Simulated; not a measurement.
# Calculations on C₂H₉BSSi

Part 1: Relaxation

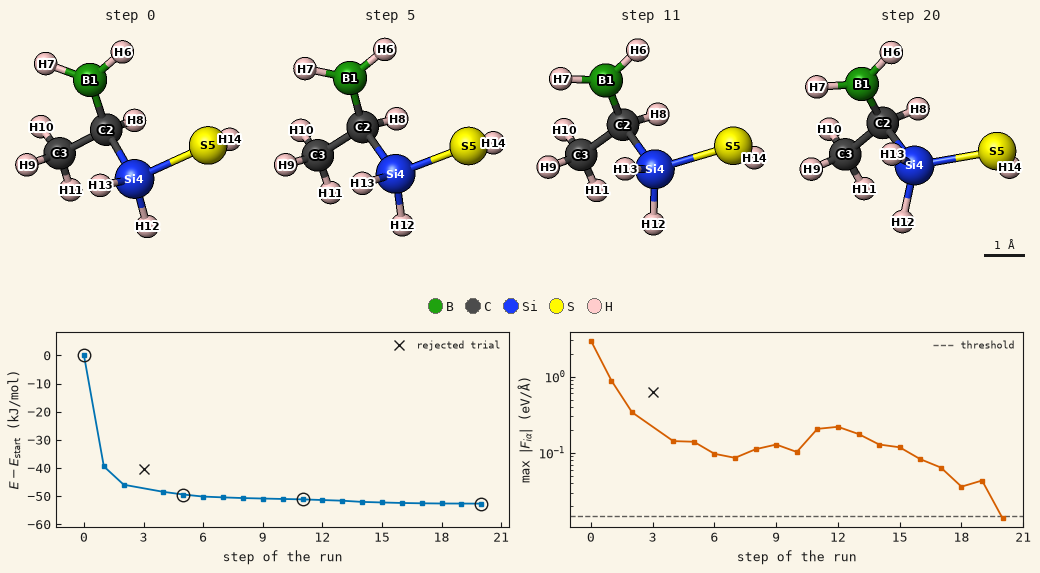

Frames of a relaxation of C₂H₉BSSi, marked on the history of the run. Style: ball-and-stick. Shown at a tilt.

The run was meant to prepare an end point of a later path (torsion) calculation, from a guessed geometry; whether the relaxed structure still is that end point isn't judged here.

These are results of an electronic-structure code, RKS PBE-D4/def2-SVP, not measurements. Set-up: no spin polarisation; force threshold 0.015 eV/Å; at most 40 steps.

**What happens along the run?**

The atom that moves furthest after the best rigid fit is H13 (0.93 Å). By element the largest moves are H 0.93 Å, S 0.51 Å, Si 0.36 Å, B 0.32 Å, C 0.31 Å. Some distances before and after: B1–Si4 2.815 → 2.506 Å, Si4–H13 1.402 → 1.506 Å, S5–H14 1.432 → 1.364 Å, Si4–S5 2.210 → 2.157 Å. Among the angles between lasting bonds that change: B1–C2–Si4 109.2° → 91.1°, B1–C2–C3 110.1° → 120.9°, Si4–C2–H8 110.1° → 101.1°. Among other motions, groups turn about C2–Si4 by about 40°. Over 19 accepted moves (20 points after the start) the energy falls by 52.6 kJ/mol. Largest force component: 3 eV/Å at the start, 0.014 eV/Å at the end. The line search rejected the trial step at point 3 of the run, counted from 0. The run took 45 s on 2 threads of Intel(R) Xeon(R) Platinum 8375C CPU @ 2.90GHz (Ice Lake), on a shared host, peak memory 0.18 GiB. From step 0 to 5: H7 moves most (0.36 Å), energy −49.4 kJ/mol. From step 5 to 11: H14 moves most (0.45 Å), energy −1.73 kJ/mol. From step 11 to 20: H13 moves most (0.44 Å), energy −1.51 kJ/mol.

```
step  E − E(0), kJ/mol  largest force component, eV/Å      note
   0              0.00                         2.9619          
   1            -39.40                         0.8839          
   2            -45.91                         0.3396          
   3            -40.44                         0.6327  rejected
   4            -48.45                         0.1423          
   5            -49.39                         0.1396          
   6            -50.13                         0.0970          
   7            -50.41                         0.0858          
   8            -50.65                         0.1114          
   9            -50.82                         0.1283          
  10            -50.98                         0.1025          
  11            -51.12                         0.2060          
  12            -51.35                         0.2192          
  13            -51.59                         0.1763          
  14            -52.02                         0.1284          
  15            -52.22                         0.1180          
  16            -52.40                         0.0825          
  17            -52.51                         0.0640          
  18            -52.58                         0.0359          
  19            -52.61                         0.0433          
  20            -52.63                         0.0138
```

Part 2: Relaxation

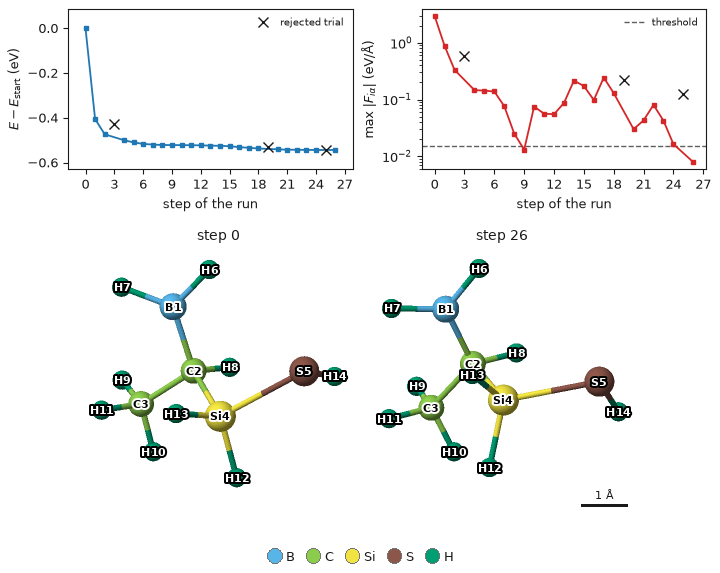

First and last geometry of a relaxation of C₂H₉BSSi, with the history of the run. A ball-and-stick model, seen at a tilt.

The run was meant to prepare an end point of a later path (torsion) calculation, from a guessed geometry; whether the relaxed structure still is that end point isn't judged here.

The calculation used RKS PBE-D4/def2-SVP. Settings: no spin polarisation; force threshold 0.015 eV/Å; at most 40 steps.

What do the curves and the structures tell?

It converged. The atom that moves furthest after the best rigid fit is H13 (0.93 Å). By element the largest moves are H 0.93 Å, S 0.51 Å, Si 0.35 Å, B 0.32 Å, C 0.30 Å. Among the contacts that change: B1–Si4 2.815 → 2.508 Å, Si4–H13 1.402 → 1.506 Å, S5–H14 1.432 → 1.364 Å, Si4–S5 2.210 → 2.158 Å. Among the angles between lasting bonds that change: B1–C2–Si4 109.2° → 91.2°, B1–C2–C3 110.1° → 120.8°, Si4–C2–H8 110.1° → 101.2°. Among other motions, groups turn about C2–Si4 by about 40°. Over 23 accepted moves (26 points after the start) the energy falls by 0.544 eV. The largest force component goes from 3 to 0.0079 eV/Å. The line search rejected the trial steps at points 3, 19, 25 of the run, counted from 0. The forces were under the threshold at step 9 (counted from 0), but the run went on from there. The run took 59 s on 2 threads of Intel(R) Xeon(R) Platinum 8375C CPU @ 2.90GHz (Ice Lake), with other jobs on the host, peak memory 0.19 GiB.

Part 3: Path

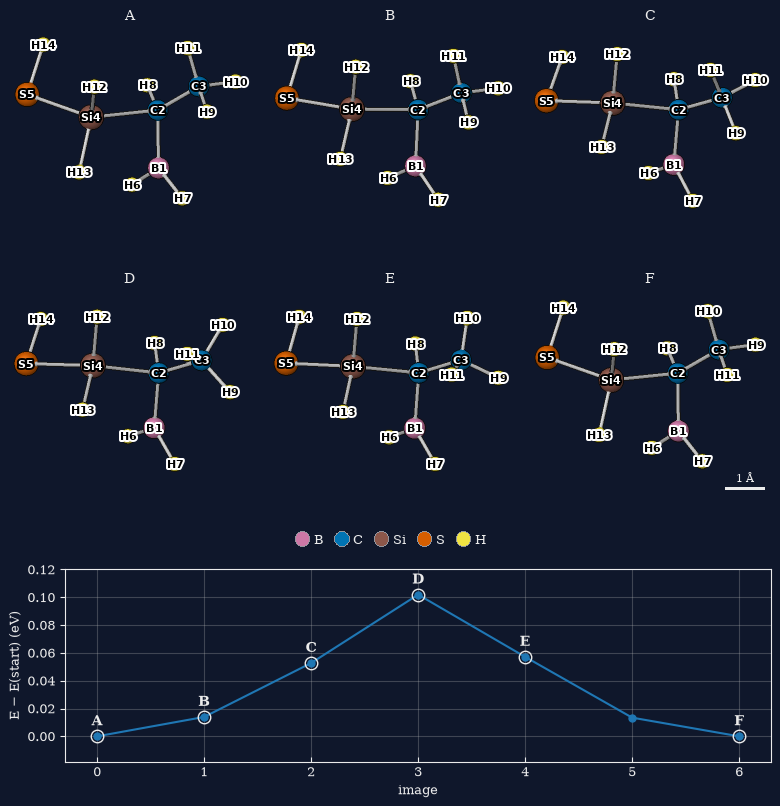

A nudged-elastic-band calculation for C2H9BSSi. Images are numbered from 0 (start) to 6 (end). Frames A to F are images 0, 1, 2, 3, 4, 6. A ball-and-stick model, seen at a tilt.

Level of theory: RKS PBE-D4/def2-SVP. Settings: 5 movable images; climbing image; force threshold 0.05 eV/Å; iteration limit 60; starting path through a guess of the saddle point.

**What happens along the path, and what is the barrier?**

The two ends have the same energy, and the highest point, image 3, lies 0.102 eV above the start. The motion is a rotation about the C2–C3 bond by about 120°. No bond forms or breaks between the ends. Among the angles between lasting bonds that change up to the highest image: B1–C2–Si4 91.1° → 101.3°, C3–C2–Si4 112.4° → 108.1°. The band converged in 12 iterations. The largest component of the band force went from 4.8 to 0.027 eV/Å. The climbing image converged on the top of the path. Its vibrational analysis gives 2 imaginary modes over 30i cm⁻¹, so it isn't confirmed as a transition state.

Cost: 2.1 min on 2 threads of Intel(R) Xeon(R) Platinum 8375C CPU @ 2.90GHz (Ice Lake), with other jobs on the host, peak memory 0.19 GiB.
